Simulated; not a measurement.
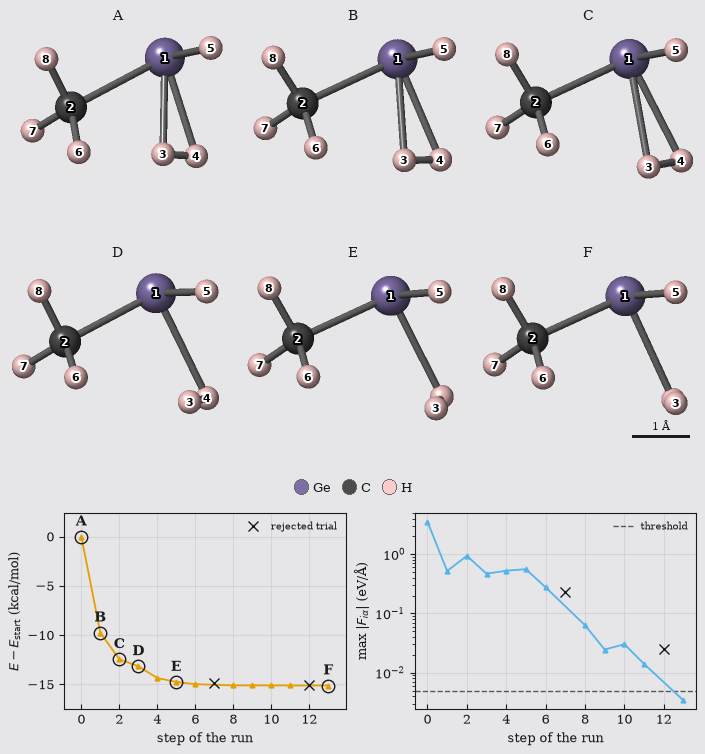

Frames of a relaxation of CH$_{6}$Ge (started from a transition state, displaced along its imaginary mode), marked on the history of the run. The picture is a ball-and-stick view, seen at a tilt.

These are results of RKS PBE0-D4/def2-TZVP, not measurements. Set-up: force threshold 0.005 eV/Å; at most 200 steps.

What happens along the run?

Answer. The atom that moves furthest after the best rigid fit is H3 (0.78 Å). Largest moves by element: H 0.78 Å, Ge 0.20 Å, C 0.18 Å. Some distances before and after: Ge1–H3 1.772 → 2.121 Å, Ge1–H4 1.824 → 2.046 Å, Ge1–C2 2.104 → 2.004 Å, H3–H4 0.700 → 0.776 Å. Bond angles that change, for instance: Ge1–C2–H6 121.0° → 115.5°, H7–C2–H8 111.5° → 107.3°, Ge1–C2–H8 101.4° → 104.8°. After 11 accepted moves (13 points after the start) the energy has fallen by 15.1 kcal/mol. The largest force component goes from 3.5 to 0.0034 eV/Å. The line search rejected the trial steps at points 7, 12 of the run, counted from 0. From step 0 to 1: H4 moves most (0.19 Å), energy −9.74 kcal/mol. From step 1 to 2: H3 moves most (0.20 Å), energy −2.70 kcal/mol. From step 2 to 3: H3 moves most (0.20 Å), energy −0.71 kcal/mol. From step 3 to 5: H3 moves most (0.23 Å), energy −1.59 kcal/mol. From step 5 to 13: H3 moves most (0.12 Å), energy −0.36 kcal/mol.

Cost: the PBE0-D4/def2-TZVP run behind this (8 atoms in its input) took 20 s (wall time) on 2 threads of Arm Neoverse V2. The command was `dft run in.yaml --threads 2 --pin off --events-out ev --progress --plain --max-ram 4352MiB`. The host was shared with other jobs. The program was a development build.
